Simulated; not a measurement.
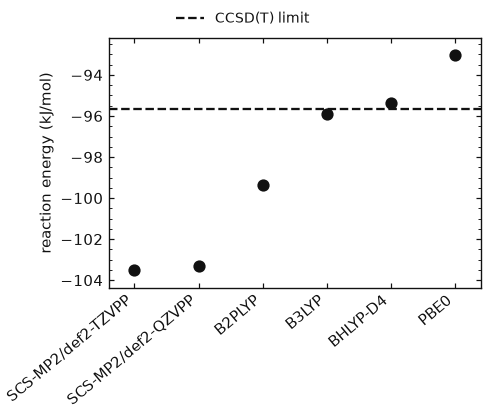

Electronic reaction energy of BSiH₃BrCl (Cl[SiH2]BBr) + HBr (Br) → BHBr₂ (BrBBr) + SiH₃Cl ([SiH3]Cl) (SMILES in brackets) at several levels (functionals in def2-TZVPP unless a basis is named), isolated molecules at PBE0-D4 triple-zeta geometries, minima by their frequencies, no zero-point or thermal terms. The line is frozen-core CCSD(T) at the basis limit (MP2 extrapolated from triple and quadruple zeta, plus CCSD(T) less MP2 in a smaller set). B2PLYP holds a correlation term that converges slowly with the basis, so part of the distance to the limit is basis error. No dispersion term is added to B2PLYP, B3LYP and PBE0. The distance of SCS-MP2/def2-TZVPP and SCS-MP2/def2-QZVPP to the limit includes basis error.

What range do the values span, the line included?

From −103.5 kJ/mol (SCS-MP2/def2-TZVPP) to −93.1 kJ/mol (PBE0).

Which level comes closest to the line (CCSD(T) limit), and which misses most?

Closest B3LYP (−95.9 kJ/mol), against −95.7 kJ/mol; farthest SCS-MP2/def2-TZVPP (−103.5 kJ/mol).

Caveats: no scalar relativity up to krypton; outer-core shells are correlated without core-valence functions, which makes the correlated values less sure; one conformer of each flexible molecule.
